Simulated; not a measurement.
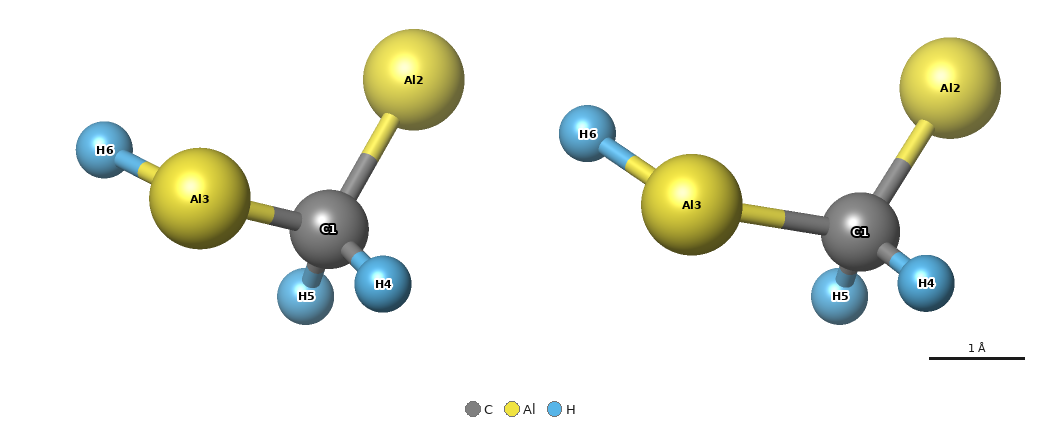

Two geometries of CH3Al2 (multiplicity 2), drawn at one scale. One is the start of a relaxation, the other its converged end. The picture is a ball-and-stick view, seen at a tilt.

All numbers below come from UKS PBE-D4/def2-SVP. Settings: force threshold 0.03 eV/Å; at most 250 steps.

**Which one is relaxed?**

The right one is the relaxed one. The atom that moves furthest after the best rigid fit is H6 (0.43 Å). By element the largest moves are H 0.43 Å, Al 0.31 Å, C 0.12 Å. Some distances before and after: C1–Al3 1.630 → 1.967 Å, C1–H5 1.195 → 1.124 Å, Al3–H6 1.561 → 1.630 Å, C1–H4 1.103 → 1.114 Å. Bond angles that change, for instance: Al3–C1–H4 100.5° → 112.4°, C1–Al3–H6 104.4° → 116.1°, Al2–C1–H4 118.3° → 110.6°. The energy falls by 162.4 kJ/mol in 5 accepted moves (6 points after the start). The largest force component goes from 9.3 to 0.021 eV/Å. The line search rejected the trial step at point 3 of the run, counted from 0.

The run behind this (6 atoms in its input) took 12 s of wall time on 2 threads of Arm Neoverse V2. Launch command: `dft run in.yaml --threads 2 --pin off --events-out ev --progress --plain --max-ram 4352MiB`. The host was shared, and the program was a development build.
